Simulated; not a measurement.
# Geometry relaxation, with input and output: RaSe (part 1 of 2)

The run: geometry relaxation of RaSe (P4/nmm, 4 atoms in the cell). Method and program: DFT PBE, scalar-relativistic, plane waves, PAW, no spin polarisation.

The structure was built on a prototype by a generator; it need not be a known phase. Figures and captions count atoms from 1; the log counts them from 0 in places.

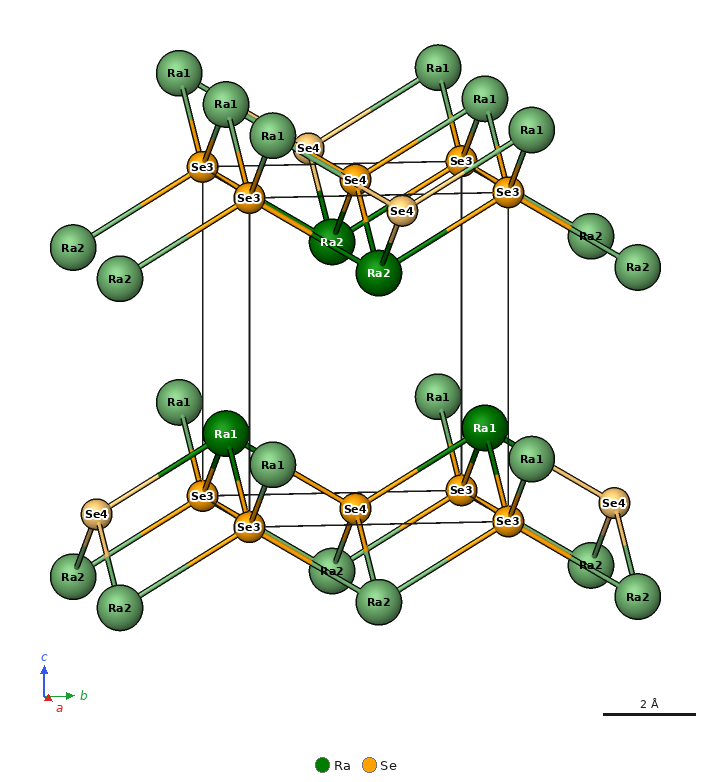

*The input geometry (ball-and-stick view of the cell of the calculation, seen slightly off an axis; neighbours outside the cell are drawn fainter; atoms are numbered from 1 in the order of the input).*

Near neighbours in the crystal (not all of them lie inside the picture): Ra has 4 Se at 3.36 Å; Se has 4 Ra at 3.36 Å.

## The input
```yaml
crystal:
  lattice:
    - [5.767564539, 0.0, 0.0]
    - [0.0, 5.767564539, 0.0]
    - [0.0, 0.0, 7.2676114039]
  atoms:
    - { symbol: Ra, position: [0.5, 0.0, 0.2368] }
    - { symbol: Ra, position: [0.0, 0.5, 0.7632] }
    - { symbol: Se, position: [0.0, 0.0, 0.0] }
    - { symbol: Se, position: [0.5, 0.5, 0.0] }
basis:
  ecutwfc: 600
  ecutrho_ratio: 5
kpoints:
  mp_grid: { grid: [4, 4, 4] }
hamiltonian:
  xc: pbe
scf:
  occupations: { method: gaussian, width: 0.05 }
output:
  forces: true
  stress: true
  eigenvalues: true
relax:
  f_tol: 0.04
  max_steps: 40
  cell: { stress_tol: 0.4, fix: [volume] }
```

## Output
```
Engine: dft, x86_64-unknown-linux-gnu
Pseudopotentials: kind: paw
Pseudopotential: Ra, paw, valence charge 20, recommended cutoff 540 eV (normal), Ra.paw
Pseudopotential: Se, paw, valence charge 16, recommended cutoff 420 eV (normal), Se.paw
Functional definition: PBE
  parameter kappa = 0.804
  parameter beta = 0.06672455060314922
  exchange = pbe_x(kappa = kappa, mu = beta*pi^2/3)
  correlation = pbe_c(beta = beta)
Crystal: 4 atoms, lattice volume = 241.756 Å³
Basis set: ecut = 600 eV, 8153 PW (Γ), exchange–correlation on 108×108×144 points (8 copies of the dense FFT grid, shifted against one another)
Bands: 44, of which v1, the nominal top of the filled ones, is band 36 counted from 1 (35 counted from 0)
Symmetry: 16 space group operations
Space group: P4/nmm (ITA 129), of the structure as read, at distance tolerance 6.2e-5 Å
k-points: 18 of 64
Non-local potential: Ra, projectors of the file, l = 0: 3, l = 1: 3, l = 2: 3, l = 3: 3
Non-local potential: Se, projectors of the file, l = 0: 2, l = 1: 2, l = 2: 3, l = 3: 1
PAW form: soft (Blöchl's): semilocal exchange-correlation on the pseudo side does not see the compensation charge
PAW one-centre angular grid: Ra, 590 points (default); XC on 64 Gauss nodes
PAW one-centre angular grid: Se, 590 points (default); XC on 64 Gauss nodes
Initial density: superposition of atomic densities (chi_scale 0.1, normalization cell, long waves kept (reshape's long-wave potential 0.10 eV rms))
Initial wavefunctions: pseudopotential atomic-orbital guess
Functional: x = pbe(κ = 0.804, μ = 0.2195149727645171), c = pbe(β = 0.06672455060314922)
SCF iter   1: F=—  HF=-41665.467189 eV  |F-HF|=—  |Δ(HF+E_count)|=         —  Δρ=5.52e-2  dr2=1.75e1  ethr=3.10e-3  ⟨swp⟩=11.2  Hψ=4038  notcnv=0
preconditioner: auto → LDOS  [insulator: Δε(μ)=0.054 eV  Ē_g=5.202 eV  σ=0.050 eV  W_gap=0.53  n_scr=40 (ndim 8)  ℏωp=9.6 eV  f_vac=0.203  D(μ)=4.20/eV (n_scr^D=28)  ε∞_Penn≈4.4  β→1.0]
SCF iter   2: F=—  HF=-41659.961016 eV  |F-HF|=—  |Δ(HF+E_count)|=    5.51e0  Δρ=2.24e-2  dr2=1.02e0  ethr=3.10e-3  ⟨swp⟩=4.8  Hψ=2107  notcnv=0  defer=50
preconditioner: auto → Resta (q_TF=auto, 2.230 Å⁻¹)  ε∞=2.5  [insulator: Δε(μ)=0.139 eV  Ē_g=10.270 eV  σ=0.050 eV  W_gap=0.93  n_scr=40 (ndim 8)  ℏωp=12.6 eV  f_vac=0.300  D(μ)=0.26/eV (n_scr^D=0)  ε∞_Penn≈2.5  β→0.5]
SCF iter   3: F=—  HF=-41659.731289 eV  |F-HF|=—  |Δ(HF+E_count)|=   2.30e-1  Δρ=5.38e-3  dr2=1.08e-1  ethr=1.42e-3  ⟨swp⟩=2.5  Hψ=1331  notcnv=0  defer=50
SCF iter   4: F=—  HF=-41659.737272 eV  |F-HF|=—  |Δ(HF+E_count)|=   5.98e-3  Δρ=1.89e-3  dr2=1.57e-2  ethr=1.50e-4  ⟨swp⟩=3.0  Hψ=1367  notcnv=0  defer=50
SCF iter   5: F=—  HF=-41659.741064 eV  |F-HF|=—  |Δ(HF+E_count)|=   3.79e-3  Δρ=5.60e-4  dr2=1.37e-3  ethr=2.18e-5  ⟨swp⟩=2.0  Hψ=1304  notcnv=0  defer=50
SCF iter   6: F=—  HF=-41659.743684 eV  |F-HF|=—  |Δ(HF+E_count)|=   2.62e-3  Δρ=1.78e-4  dr2=2.30e-4  ethr=1.90e-6  ⟨swp⟩=2.1  Hψ=1087  notcnv=0  defer=50
SCF iter   7: F=—  HF=-41659.743895 eV  |F-HF|=—  |Δ(HF+E_count)|=   2.11e-4  Δρ=6.22e-5  dr2=1.37e-5  ethr=3.20e-7  ⟨swp⟩=2.1  Hψ=971  notcnv=0  defer=50
SCF iter   8: F=—  HF=-41659.744001 eV  |F-HF|=—  |Δ(HF+E_count)|=   1.06e-4  Δρ=1.78e-5  dr2=8.07e-7  ethr=1.90e-8  ⟨swp⟩=2.6  Hψ=1289  notcnv=0  defer=50
SCF iter   9: F=—  HF=-41659.744002 eV  |F-HF|=—  |Δ(HF+E_count)|=   7.96e-7  Δρ=6.50e-6  dr2=1.72e-7  ethr=1.39e-10  ⟨swp⟩=15.4  Hψ=5081  notcnv=0
SCF iter  10: F=-41659.744002 eV  HF=-41659.744002 eV  |F-HF|=1.89e-8  |Δ(HF+E_count)|=   1.01e-7  Δρ=1.66e-6  dr2=9.66e-9  ethr=1.39e-10  ⟨swp⟩=5.5  Hψ=2895  notcnv=0
SCF 1 converged in 10 iterations: F = -41659.744002 eV  dr2 = 9.66e-9
  greatest PAW one-centre occupation: 1.000 electrons in one spin orbital (limit 2), on the Se atom at site 3 (counted from 0), in its partial waves of l = 2
relax step   1: F+E_penalty+E_count = -41659.74400230 eV  Δ(F+E_penalty+E_count) = +0.000e0 eV  max|allowed force component| = 1.505e0 eV/Å  Δτ_max = 0.0000 Å  P = -2.000 GPa  Ω = 241.756 Å³  fix = [volume]  reactions: volume -2.000 GPa  (10 SCF iters, dr2 threshold 1.00e-7 eV, accepted)
Basis set: ecut = 600 eV, 8105 PW (Γ), exchange–correlation on 108×108×144 points (8 copies of the dense FFT grid, shifted against one another)
Initial density: handed on by an earlier stage of this run
Initial wavefunctions: those handed on with the density
iter 1 solved again at ethr=8.66e-4 eV; its pass at ethr=3.10e-3 eV (dr2=6.23e-1 eV) is discarded
SCF iter   1: F=—  HF=-41660.441491 eV  |F-HF|=—  |Δ(HF+E_count)|=         —  Δρ=1.24e-2  dr2=6.35e-1  ethr=8.66e-4  ⟨swp⟩=1.2  Hψ=4320  notcnv=0
preconditioner: auto → Resta (q_TF=auto, 2.230 Å⁻¹)  ε∞=2.4  [insulator: Δε(μ)=0.929 eV  Ē_g=10.523 eV  σ=0.050 eV  W_gap=1.00  n_scr=40 (ndim 8)  ℏωp=12.6 eV  f_vac=0.365  D(μ)=0.00/eV (n_scr^D=0)  ε∞_Penn≈2.4]
SCF iter   2: F=—  HF=-41660.268915 eV  |F-HF|=—  |Δ(HF+E_count)|=   1.73e-1  Δρ=4.71e-3  dr2=3.90e-2  ethr=8.66e-4  ⟨swp⟩=3.6  Hψ=1744  notcnv=0
SCF iter   3: F=—  HF=-41660.264446 eV  |F-HF|=—  |Δ(HF+E_count)|=   4.47e-3  Δρ=1.72e-3  dr2=3.57e-3  ethr=5.41e-5  ⟨swp⟩=4.1  Hψ=1678  notcnv=0
SCF iter   4: F=—  HF=-41660.265367 eV  |F-HF|=—  |Δ(HF+E_count)|=   9.21e-4  Δρ=4.00e-4  dr2=3.37e-4  ethr=4.96e-6  ⟨swp⟩=2.9  Hψ=1520  notcnv=0
SCF iter   5: F=—  HF=-41660.265622 eV  |F-HF|=—  |Δ(HF+E_count)|=   2.54e-4  Δρ=1.12e-4  dr2=3.66e-5  ethr=4.68e-7  ⟨swp⟩=2.0  Hψ=1260  notcnv=0
SCF iter   6: F=—  HF=-41660.265696 eV  |F-HF|=—  |Δ(HF+E_count)|=   7.38e-5  Δρ=2.49e-5  dr2=2.84e-6  ethr=5.09e-8  ⟨swp⟩=2.0  Hψ=1040  notcnv=0
SCF iter   7: F=-41660.265700 eV  HF=-41660.265700 eV  |F-HF|=3.15e-7  |Δ(HF+E_count)|=   4.57e-6  Δρ=6.58e-6  dr2=2.04e-7  ethr=5.56e-10  ⟨swp⟩=10.1  Hψ=4060  notcnv=0
SCF 2 converged in 7 iterations: F = -41660.265700 eV  dr2 = 2.04e-7
relax step   2: F+E_penalty+E_count = -41660.26570050 eV  Δ(F+E_penalty+E_count) = -5.217e-1 eV  max|allowed force component| = 8.421e-1 eV/Å  Δτ_max = 0.1950 Å  P = -0.766 GPa  Ω = 241.756 Å³  energy of the carried Pulay correction = -2.557e-19 eV  fix = [volume]  reactions: volume -0.766 GPa  (7 SCF iters, dr2 threshold 4.00e-7 eV, accepted)
Basis set: ecut = 600 eV, 8079 PW (Γ), exchange–correlation on 108×108×144 points (8 copies of the dense FFT grid, shifted against one another)
iter 1 solved again at ethr=7.24e-4 eV; its pass at ethr=3.10e-3 eV (dr2=5.21e-1 eV) is discarded
SCF iter   1: F=—  HF=-41660.693160 eV  |F-HF|=—  |Δ(HF+E_count)|=         —  Δρ=1.23e-2  dr2=5.49e-1  ethr=7.24e-4  ⟨swp⟩=1.4  Hψ=4352  notcnv=0
preconditioner: auto → Resta (q_TF=auto, 2.230 Å⁻¹)  ε∞=2.4  [insulator: Δε(μ)=1.217 eV  Ē_g=10.600 eV  σ=0.050 eV  W_gap=1.00  n_scr=40 (ndim 8)  ℏωp=12.6 eV  f_vac=0.383  D(μ)=0.00/eV (n_scr^D=0)  ε∞_Penn≈2.4]
SCF iter   2: F=—  HF=-41660.534838 eV  |F-HF|=—  |Δ(HF+E_count)|=   1.58e-1  Δρ=4.67e-3  dr2=3.88e-2  ethr=7.24e-4  ⟨swp⟩=3.8  Hψ=1758  notcnv=0
SCF iter   3: F=—  HF=-41660.531215 eV  |F-HF|=—  |Δ(HF+E_count)|=   3.62e-3  Δρ=1.60e-3  dr2=3.06e-3  ethr=5.38e-5  ⟨swp⟩=3.2  Hψ=1263  notcnv=0
SCF iter   4: F=—  HF=-41660.532814 eV  |F-HF|=—  |Δ(HF+E_count)|=   1.60e-3  Δρ=3.04e-4  dr2=2.74e-4  ethr=4.25e-6  ⟨swp⟩=2.3  Hψ=1445  notcnv=0
SCF iter   5: F=—  HF=-41660.533080 eV  |F-HF|=—  |Δ(HF+E_count)|=   2.66e-4  Δρ=1.09e-4  dr2=4.44e-5  ethr=3.80e-7  ⟨swp⟩=2.0  Hψ=1260  notcnv=0
SCF iter   6: F=—  HF=-41660.533192 eV  |F-HF|=—  |Δ(HF+E_count)|=   1.13e-4  Δρ=2.89e-5  dr2=3.25e-6  ethr=6.17e-8  ⟨swp⟩=2.0  Hψ=1038  notcnv=0
SCF iter   7: F=-41660.533198 eV  HF=-41660.533198 eV  |F-HF|=2.59e-7  |Δ(HF+E_count)|=   5.79e-6  Δρ=6.39e-6  dr2=2.04e-7  ethr=5.56e-10  ⟨swp⟩=9.8  Hψ=4425  notcnv=0
SCF 3 converged in 7 iterations: F = -41660.533198 eV  dr2 = 2.04e-7
relax step   3: F+E_penalty+E_count = -41660.53319843 eV  Δ(F+E_penalty+E_count) = -2.675e-1 eV  max|allowed force component| = 1.602e-1 eV/Å  Δτ_max = 0.1949 Å  P = +0.476 GPa  Ω = 241.756 Å³  energy of the carried Pulay correction = +1.227e-17 eV  fix = [volume]  reactions: volume +0.476 GPa  (7 SCF iters, dr2 threshold 4.00e-7 eV, accepted)
Basis set: ecut = 600 eV, 8003 PW (Γ), exchange–correlation on 108×108×144 points (8 copies of the dense FFT grid, shifted against one another)
iter 1 solved again at ethr=1.55e-4 eV; its pass at ethr=3.10e-3 eV (dr2=1.11e-1 eV) is discarded
SCF iter   1: F=—  HF=-41660.685509 eV  |F-HF|=—  |Δ(HF+E_count)|=         —  Δρ=5.79e-3  dr2=1.12e-1  ethr=1.55e-4  ⟨swp⟩=1.8  Hψ=5226  notcnv=0
preconditioner: auto → Resta (q_TF=auto, 2.230 Å⁻¹)  ε∞=2.4  [insulator: Δε(μ)=1.217 eV  Ē_g=10.535 eV  σ=0.050 eV  W_gap=1.00  n_scr=40 (ndim 8)  ℏωp=12.6 eV  f_vac=0.387  D(μ)=0.00/eV (n_scr^D=0)  ε∞_Penn≈2.4]
SCF iter   2: F=—  HF=-41660.655915 eV  |F-HF|=—  |Δ(HF+E_count)|=   2.96e-2  Δρ=2.19e-3  dr2=9.06e-3  ethr=1.55e-4  ⟨swp⟩=3.8  Hψ=1762  notcnv=0
SCF iter   3: F=—  HF=-41660.656388 eV  |F-HF|=—  |Δ(HF+E_count)|=   4.73e-4  Δρ=7.19e-4  dr2=8.13e-4  ethr=1.26e-5  ⟨swp⟩=2.0  Hψ=1122  notcnv=0
SCF iter   4: F=—  HF=-41660.657214 eV  |F-HF|=—  |Δ(HF+E_count)|=   8.26e-4  Δρ=1.45e-4  dr2=1.01e-4  ethr=1.13e-6  ⟨swp⟩=2.0  Hψ=1260  notcnv=0
SCF iter   5: F=—  HF=-41660.657408 eV  |F-HF|=—  |Δ(HF+E_count)|=   1.94e-4  Δρ=6.12e-5  dr2=1.93e-5  ethr=1.41e-7  ⟨swp⟩=2.0  Hψ=1260  notcnv=0
SCF iter   6: F=—  HF=-41660.657452 eV  |F-HF|=—  |Δ(HF+E_count)|=   4.39e-5  Δρ=1.45e-5  dr2=7.61e-7  ethr=2.68e-8  ⟨swp⟩=2.0  Hψ=1038  notcnv=0
SCF iter   7: F=-41660.657454 eV  HF=-41660.657453 eV  |F-HF|=1.04e-7  |Δ(HF+E_count)|=   1.96e-6  Δρ=3.86e-6  dr2=4.74e-8  ethr=5.56e-10  ⟨swp⟩=9.7  Hψ=4093  notcnv=0
SCF 4 converged in 7 iterations: F = -41660.657454 eV  dr2 = 4.74e-8
relax step   4: F+E_penalty+E_count = -41660.65745359 eV  Δ(F+E_penalty+E_count) = -1.243e-1 eV  max|allowed force component| = 1.327e-2 eV/Å  Δτ_max = 0.0778 Å  P = +0.378 GPa  Ω = 241.756 Å³  energy of the carried Pulay correction = -1.023e-18 eV  fix = [volume]  reactions: volume +0.378 GPa  (7 SCF iters, dr2 threshold 4.00e-7 eV, accepted)
Basis set: ecut = 600 eV, 8097 PW (Γ), exchange–correlation on 108×108×144 points (8 copies of the dense FFT grid, shifted against one another)
iter 1 solved again at ethr=7.93e-5 eV; its pass at ethr=3.10e-3 eV (dr2=5.71e-2 eV) is discarded
SCF iter   1: F=—  HF=-41660.747004 eV  |F-HF|=—  |Δ(HF+E_count)|=         —  Δρ=4.22e-3  dr2=5.58e-2  ethr=7.93e-5  ⟨swp⟩=2.4  Hψ=5537  notcnv=0
preconditioner: auto → Resta (q_TF=auto, 2.230 Å⁻¹)  ε∞=2.4  [insulator: Δε(μ)=1.245 eV  Ē_g=10.511 eV  σ=0.050 eV  W_gap=1.00  n_scr=40 (ndim 8)  ℏωp=12.6 eV  f_vac=0.377  D(μ)=0.00/eV (n_scr^D=0)  ε∞_Penn≈2.4]
SCF iter   2: F=—  HF=-41660.734425 eV  |F-HF|=—  |Δ(HF+E_count)|=   1.26e-2  Δρ=1.68e-3  dr2=6.00e-3  ethr=7.75e-5  ⟨swp⟩=3.2  Hψ=1669  notcnv=0
SCF iter   3: F=—  HF=-41660.735801 eV  |F-HF|=—  |Δ(HF+E_count)|=   1.38e-3  Δρ=5.17e-4  dr2=6.57e-4  ethr=8.34e-6  ⟨swp⟩=2.0  Hψ=1114  notcnv=0
SCF iter   4: F=—  HF=-41660.736751 eV  |F-HF|=—  |Δ(HF+E_count)|=   9.50e-4  Δρ=1.07e-4  dr2=6.66e-5  ethr=9.13e-7  ⟨swp⟩=2.0  Hψ=1102  notcnv=0
SCF iter   5: F=—  HF=-41660.736952 eV  |F-HF|=—  |Δ(HF+E_count)|=   2.01e-4  Δρ=5.09e-5  dr2=1.40e-5  ethr=9.24e-8  ⟨swp⟩=2.0  Hψ=1260  notcnv=0
SCF iter   6: F=—  HF=-41660.736967 eV  |F-HF|=—  |Δ(HF+E_count)|=   1.50e-5  Δρ=1.45e-5  dr2=7.06e-7  ethr=1.95e-8  ⟨swp⟩=2.0  Hψ=1260  notcnv=0
SCF iter   7: F=-41660.736969 eV  HF=-41660.736969 eV  |F-HF|=7.47e-8  |Δ(HF+E_count)|=   2.21e-6  Δρ=3.68e-6  dr2=3.63e-8  ethr=5.56e-10  ⟨swp⟩=9.5  Hψ=4511  notcnv=0
the search or the solves at the SCF's close seem to have found levels that the self-consistency loop had missed (the run counts 1). By its estimate they hold under 1e-12 electrons; where the run keeps them, the occupations were computed again with them
SCF 5 converged in 7 iterations: F = -41660.736969 eV  dr2 = 3.63e-8
relax step   5: F+E_penalty+E_count = -41660.73696885 eV  Δ(F+E_penalty+E_count) = -7.952e-2 eV  max|allowed force component| = 1.880e-2 eV/Å  Δτ_max = 0.0508 Å  P = -0.202 GPa  Ω = 241.756 Å³  energy of the carried Pulay correction = -7.670e-19 eV  fix = [volume]  reactions: volume -0.202 GPa  (7 SCF iters, dr2 threshold 4.00e-7 eV, accepted)
Basis set: ecut = 600 eV, 8137 PW (Γ), exchange–correlation on 108×108×144 points (8 copies of the dense FFT grid, shifted against one another)
iter 1 solved again at ethr=4.08e-5 eV; its pass at ethr=3.10e-3 eV (dr2=2.94e-2 eV) is discarded
```

Run time: the PBE fixed-volume relaxation behind this (4 atoms in its input) took 2.8 min on 2 threads (processor not recorded). The program was a development build.
